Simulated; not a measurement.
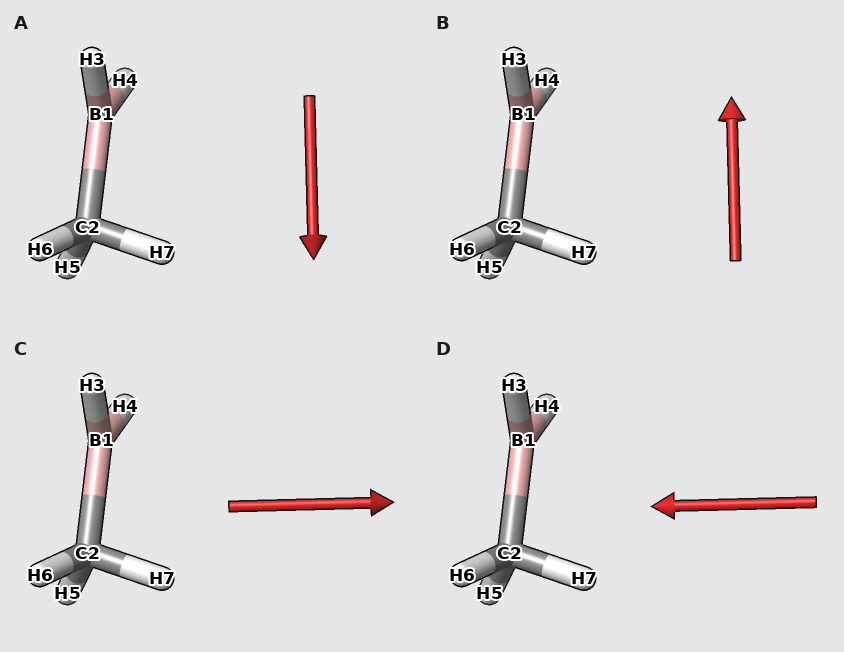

The same molecule four times, each with an arrow. The geometry was computed by an optimisation with PBE0-D4/def2-TZVP. Method: RKS PBE0-D4/def2-TZVP.

**Which arrow points along the dipole moment, from the negative to the positive end?**

A. The dipole moment is 0.72 D; it points from the side of H3, H4 to the side of H5, H6, H7 (the outermost atoms at the two ends).

Time and hardware: the PBE0-D4/def2-TZVP vibrational analysis behind this (7 atoms in its input) took 28 s on 4 threads of Intel Xeon at 2.5 GHz. The host was shared with other jobs. The program was a development build.
